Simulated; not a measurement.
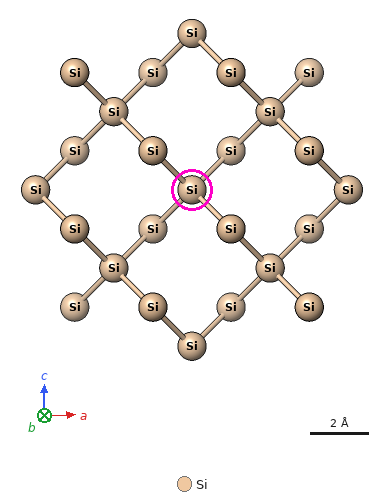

Perfect Si. The picture is a ball-and-stick view of the atoms within 6.0 Å of one point, in a slice 5.0 Å thick across the line of sight, seen along the b axis.

These are results of DFT, HSE06, PAW, plane waves, not measurements. Set-up: plane-wave cutoff 420 eV; k-point mesh 1 × 1 × 1; mesh shifted by (0.25, 0.25, 0.25); collinear spin. Fermi-Dirac smearing of 0.01 eV. The axes drawn are those of the host's conventional cell.

A silicon atom is replaced by phosphorus at the ringed place, in charge state 0. The supercell has 64 sites, and the atoms are relaxed at the host's cell.

**How do the neighbours respond?**

In the host the Si atom has 4 Si at 2.35 Å; the P atom ends with 4 Si at 2.35 Å. Of the host's atoms, a silicon atom moves furthest from its site, by 0.02 Å.

The relaxed defect, seen from the same direction:

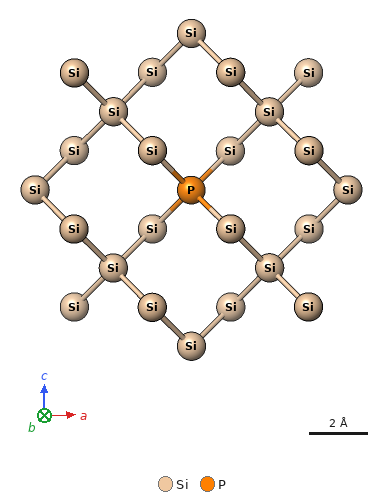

Cost: the HSE06 relaxation behind this (64 atoms in its input) needed 26 s (wall time) on one NVIDIA GB300 GPU, with 32 threads of Arm Neoverse V2. The machine was shared with other jobs. The program was a development build.
